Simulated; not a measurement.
**Geometry relaxation, with input and output: Eu2Ga4C (part 1 of 4)**

The run: geometry relaxation of Eu2Ga4C (slab, 7 atoms in the cell). Method and program: DFT PBE, scalar-relativistic, plane waves, PAW, spin-polarised.

The input holds or restrains some coordinates. Forces given for the steps count only the free coordinates. It belongs to a series of runs on one base structure; here: C over the place (1/4, 2/4) of the surface cell, its height relaxed. Figures and captions count atoms from 1; the log counts them from 0 in places.

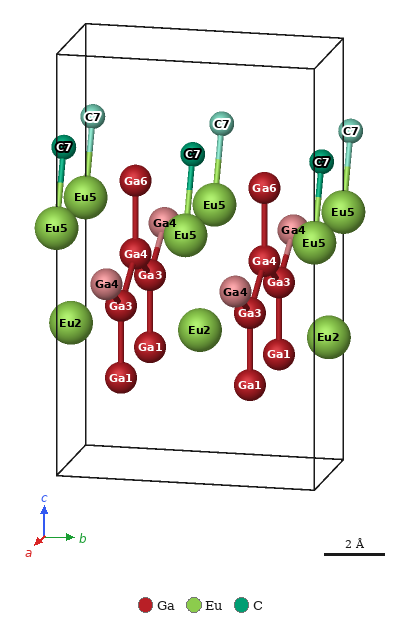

*The structure as given in the input (ball-and-stick view of the 1 × 2 repeat of the cell, with the vacuum cut short, seen slightly off an axis; neighbours outside the cell are drawn fainter; atoms are numbered from 1 in the order of the input). An atom can appear more than once, as a periodic image.*

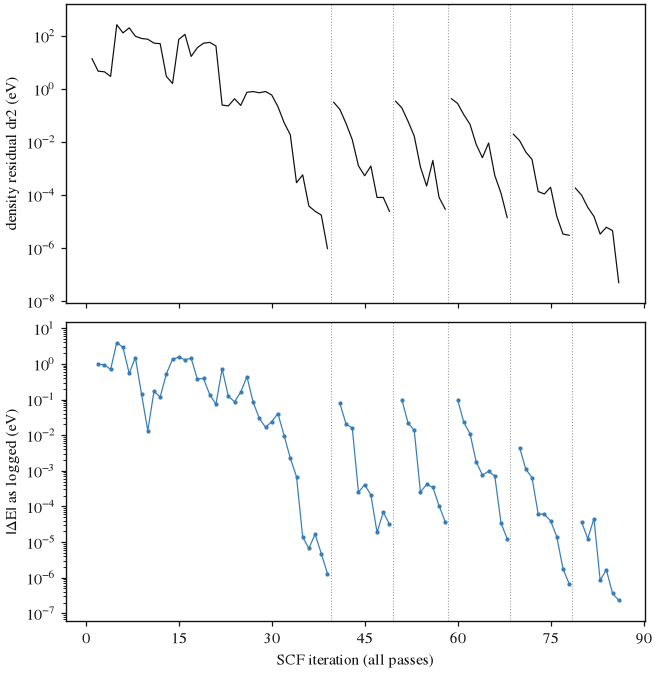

*Convergence of the self-consistent field: density residual dr2 and size of the energy change against the SCF iteration. The dotted lines part the SCF passes of the relaxation: geometry steps, rejected trials and re-solves on a re-selected basis.*

The 6 passes take 8 to 39 iterations each, 86 in all.

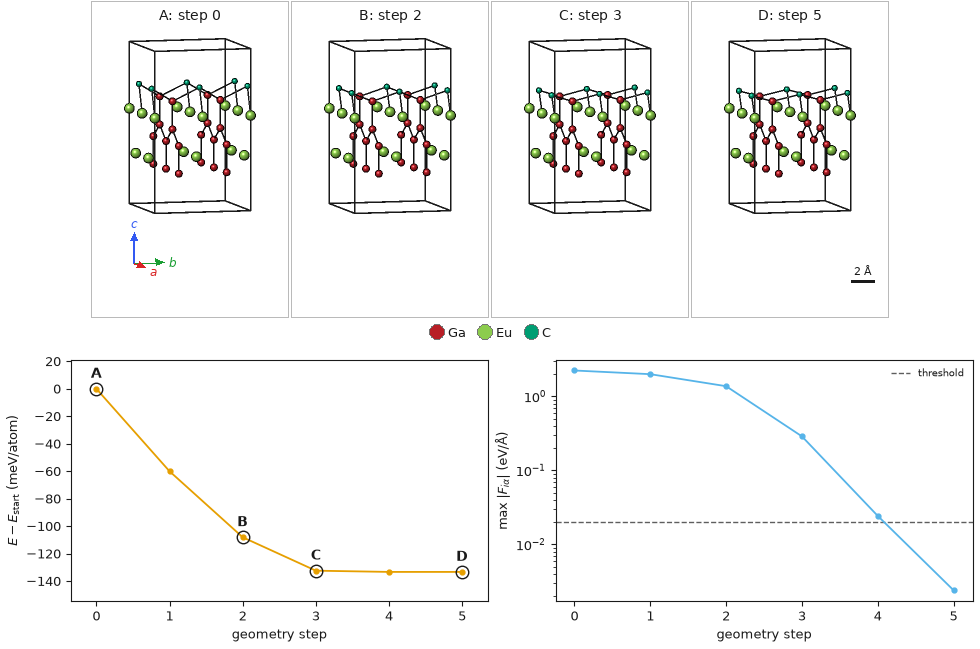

*Frames of the restrained relaxation (ball-and-stick view of the 2 × 2 repeat of the cell, with the vacuum cut short, seen slightly off an axis) above the curves, on which the letters mark them (the first geometry is step 0 here and step 1 in the log).*

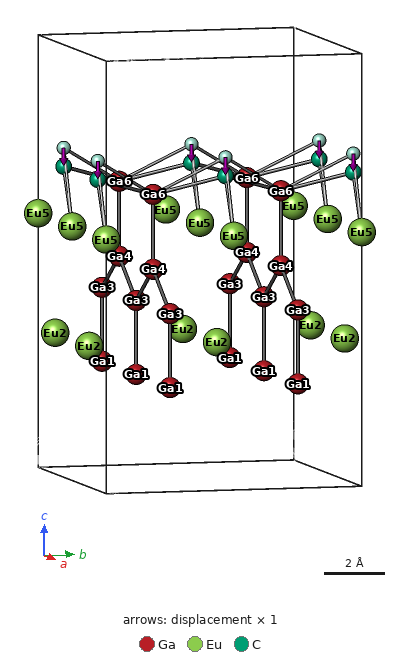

*Start (faint) and end (solid) with the displacements as pink arrows, at true length (ball-and-stick view of the 2 × 2 repeat of the cell, with the vacuum cut short, seen slightly off an axis).*

After 5 geometry steps the energy has fallen by 133 meV per atom. Largest force component: 2.2 eV/Å at the start, 0.0024 eV/Å at the end. The largest move is that of C7, 0.63 Å. Ga and Eu stay in place. The cell stays as it was. Among the contacts that change: Eu5–C7 2.758 → 2.194 Å, Ga6–C7 2.792 → 2.561 Å. Among the angles that change: C7–Ga6–C7 105.5° → 120.4°, Ga6–C7–Ga6 105.5° → 120.4°, Eu5–C7–Ga6 73.9° → 88.8°. (Atoms are counted from 1 in the order of the input.)

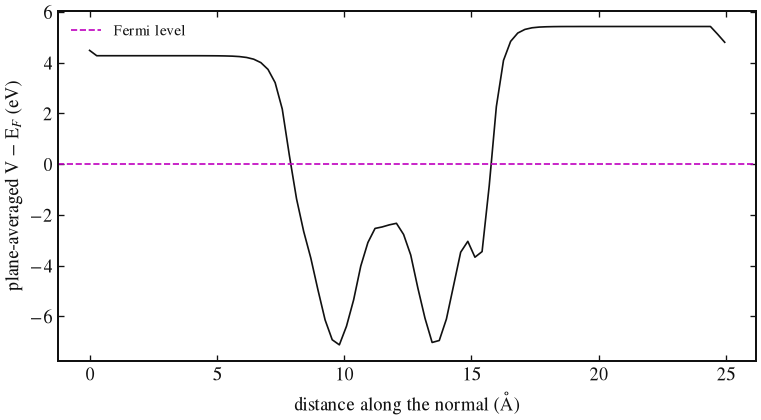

*Plane average of the electrostatic potential energy of an electron across the cell, from the Fermi level.*

The vacuum level lies 5.43 eV above the Fermi level on the upper side and 4.27 eV on the lower.

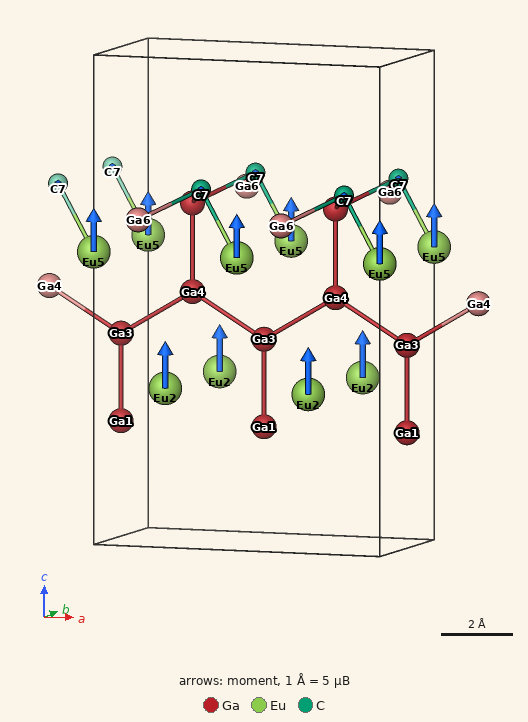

*Magnetic moments of the sites as blue arrows (ball-and-stick view of the 2 × 1 repeat of the cell, with the vacuum cut short, seen slightly off an axis; neighbours outside the cell are drawn fainter; atoms are numbered from 1 in the order of the input); small moments hardly show. The run is collinear, so the axis drawn is arbitrary.*

Site moments: Eu2 (6.80 μB); Eu5 (6.32 μB); C7 (0.54 μB). They are counted near the atoms and needn't add up to the moment of the cell.

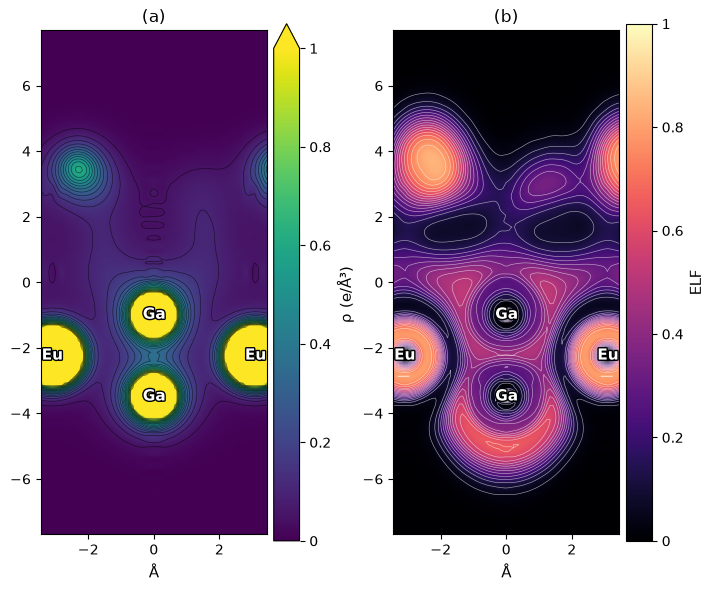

*(a) valence electron density; (b) electron localisation function on the (11̄0) plane of the calculation cell, a cut from vacuum to vacuum.*

Ga–Ga (2.49 Å): the density is about 0.37 e/Å³ at the midpoint; the ELF is about 0.45 at the midpoint (no shared electron pair). The density dies away to nearly zero in the vacuum. The strong features right at Ga and Eu lie inside the PAW spheres (semicore, d or f shells) and say nothing about bonding. Core electrons are frozen (PAW), so the fields are smoothed inside the atomic spheres.

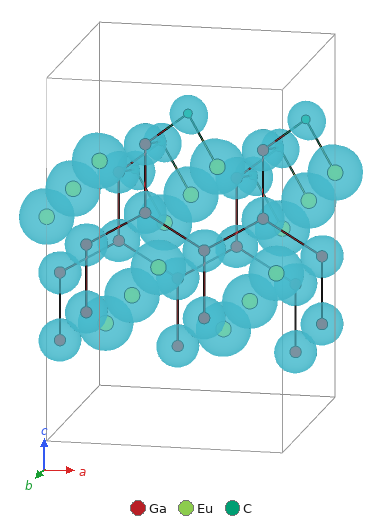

*Isosurface of the valence charge density (pseudo) at 0.8 e/Å³ (cyan), seen at an oblique angle. Sticks mark near contacts.*

At this value the density breaks into separate islands; it holds about 70 % of the electrons treated as valence (semicore included). It is pinched off along the Eu–C (2.19 Å), Ga–Ga (2.49 Å) and Ga–C (2.56 Å) contacts. On the grid the lowest density along these lines, outside the cores, is 0.65 e/Å³ (Eu–C, 2.19 Å), 0.35 e/Å³ (Ga–Ga, 2.49 Å) and 0.27 e/Å³ (Ga–C, 2.56 Å).

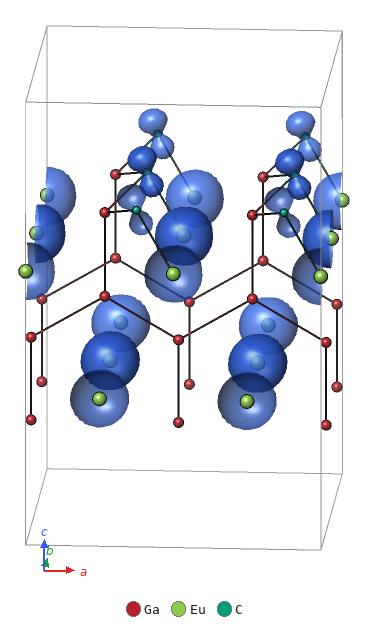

*Isosurface of the magnetisation density (up minus down) at +0.3 e/Å³ (blue), seen at an oblique angle. Sticks mark near contacts.*

The cell of the calculation (7 atoms) carries 14.8 μB net.

The input and output of the run follow.

The input
```yaml
crystal:
  lattice:
    - [4.3214327188, 0.0, 0.0]
    - [0.0, 4.4453947277, 0.0]
    - [0.0, 0.0, 25.2374508587]
  atoms:
    - { symbol: Ga, position: [0.0, 0.5, 0.336801052] }
    - { symbol: Eu, position: [0.5, 0.0, 0.38623117], spin: 7.51 }
    - { symbol: Ga, position: [0.0, 0.5, 0.4356612878] }
    - { symbol: Ga, position: [0.5, 0.5, 0.4861178031] }
    - { symbol: Eu, position: [0.0, 0.0, 0.5372432564], spin: 7.52 }
    - { symbol: Ga, position: [0.5, 0.5, 0.5862948818] }
    - { symbol: C, position: [0.75, 1.0, 0.637805631], spin: 2.0 }
basis:
  ecutwfc: 420
kpoints:
  mp_grid: { grid: [7, 7, 1] }
hamiltonian:
  xc: pbe
scf:
  occupations: { method: gaussian, width: 0.1 }
  lower_state_search: "off"
output:
  forces: true
  eigenvalues: true
  populations: true
  write_density: true
  write_potential: true
  elf: true
  volumetric_format: npy
magnetization:
  spin_polarized: true
relax:
  adjacent_minimum: "off"
  f_tol: 0.02
  max_steps: 25
  constraints: [{ sites: [0, 1, 2, 3, 4, 5] }, { site: 6, fix: xy }]
efield:
  axis: 3
  dipole_correction: true
  ramp_width: 0.04
```

Command:
```bash
dft run input.yaml --threads 4 --pin off --max-ram 10240MiB --backend cpu --events-out ev --progress --plain --runs-dir out
```

Output
```
Eu: projections on atomic orbitals take those of the free atom [Kr 4d10] 4f7 5s2 5p6 5d0 6s2, of charge +0.00 (hamiltonian.pseudopotentials.projection_atoms); the dataset's partial waves leave at most 1.0e-3 of an orbital's norm unspanned inside its sphere
Engine: dft, aarch64-unknown-linux-gnu
Pseudopotentials: kind: paw
Pseudopotential: Ga, paw, valence charge 13, recommended cutoff 420 eV (normal), Ga.paw
Pseudopotential: Eu, paw, valence charge 17, recommended cutoff 420 eV (normal), Eu.paw
Pseudopotential: C, paw, valence charge 4, recommended cutoff 420 eV (normal), C.paw
Functional definition: PBE
  parameter kappa = 0.804
  parameter beta = 0.06672455060314922
  exchange = pbe_x(kappa = kappa, mu = beta*pi^2/3)
  correlation = pbe_c(beta = beta)
Crystal: 7 atoms, lattice volume = 484.823 Å³
Basis set: ecut = 420 eV, 9505 PW (Γ), exchange–correlation on 60×60×360 points (8 copies of the dense FFT grid, shifted against one another)
Bands: 65, of which v1, the nominal top of the filled ones, is band 45 counted from 1 (44 counted from 0)
Symmetry: 2 space group operations
k-points: 16 of 49 (time reversal used)
Non-local potential: Ga, projectors of the file, l = 0: 2, l = 1: 2, l = 2: 3, l = 3: 1
Non-local potential: Eu, projectors of the file, l = 0: 3, l = 1: 2, l = 2: 2, l = 3: 3
Non-local potential: C, projectors of the file, l = 0: 2, l = 1: 2, l = 2: 1
PAW form: soft (Blöchl's): semilocal exchange-correlation on the pseudo side does not see the compensation charge
PAW one-centre angular grid: Ga, 590 points (default); XC on 64 Gauss nodes
PAW one-centre angular grid: Eu, 590 points (default); XC on 64 Gauss nodes
PAW one-centre angular grid: C, 110 points (default); XC on 64 Gauss nodes
Initial density: superposition of atomic densities (neutral atoms: chi_scale 0, normalization atom)
Starting moments: Σ|m| = 17.03 μB on 3 of 7 sites
Initial wavefunctions: pseudopotential atomic-orbital guess
Functional: x = pbe(κ = 0.804, μ = 0.2195149727645171), c = pbe(β = 0.06672455060314922)
```

Cost: the PBE relaxation behind this (7 atoms in its input) took 5.4 min of wall time on 4 threads of Arm Neoverse V1, with a peak memory of 1.6 GiB. The host was shared, so the time is rough. The program was a development build.
